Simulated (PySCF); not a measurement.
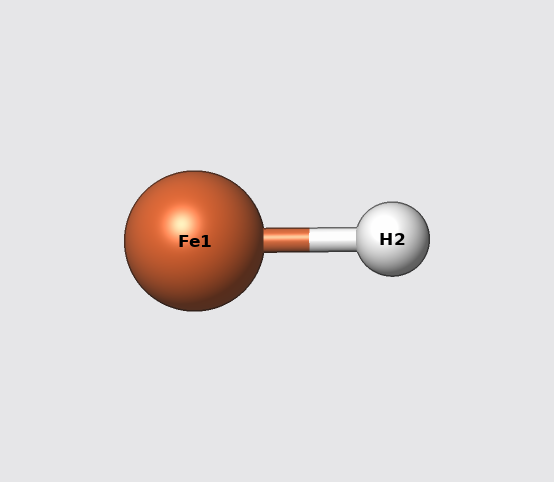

State: neutral, quartet. Computed geometry: PBE0-D3(BJ)/def2-SVP optimisation. No frequency run is at hand to confirm it as a minimum. Other spin states may lie lower. Level of theory: UKS PBE0, def2-TZVP-core on Fe, pcH-1 on H, non-relativistic (PySCF 2.14.0).

Give the isotropic hyperfine couplings (Fermi-contact term alone) of Fe1, H2.

| atom | isotope | a_iso (MHz) |
| --- | --- | --- |
| Fe1 | 57Fe | −44.4 |
| H2 | 1H | −54.2 |

The run warned: orbitally degenerate or nearly so: second-order g, spin-orbit hyperfine and D do not apply.

Run time: the PySCF run behind this (2 atoms in its input) took 25 s (wall time) on one thread of Arm Neoverse V1, with a peak memory of 0.39 GiB. The host was shared with other jobs, which can slow a run.
